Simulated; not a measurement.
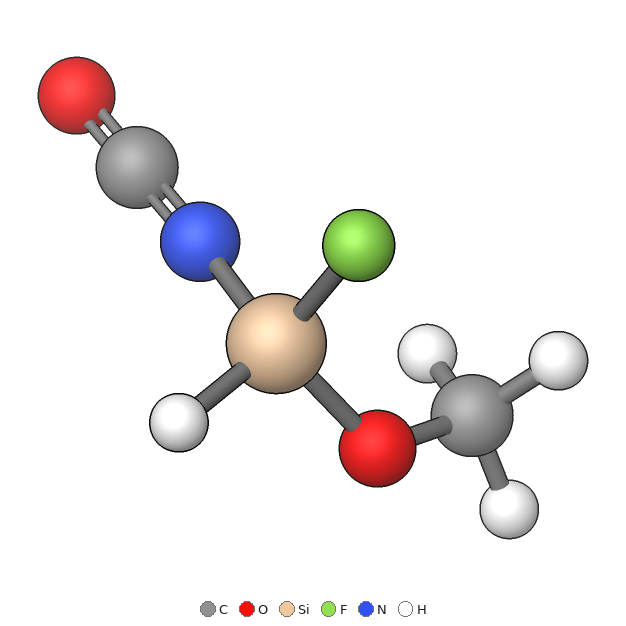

Ball-and-stick drawing of a structure. Multiple sticks mark multiple bonds (one Kekulé form).

The geometry was computed by an optimisation with PBE-D4/def2-SVP. No frequency run is at hand to confirm it as a minimum.

What does the picture show?

It has 11 atoms: 2 carbon, 4 hydrogen, 1 fluorine, 1 nitrogen, 2 oxygen and 1 silicon (C2H4FNO2Si). Its SMILES string is `CO[Si@@H](F)N=C=O`. It has no ring. Among its groups: Si–H bond, Si–O bond, Si–N bond. This geometry has C1 symmetry. Coordination: 1 C tetrahedral; 1 O bent; 1 Si tetrahedral; 1 N linear; 1 C linear.

Run time: the calculation behind this (11 atoms in its input) took 23 s (wall time) on 2 threads of AMD EPYC 7R13. The host was shared with other jobs. The program was a development build.
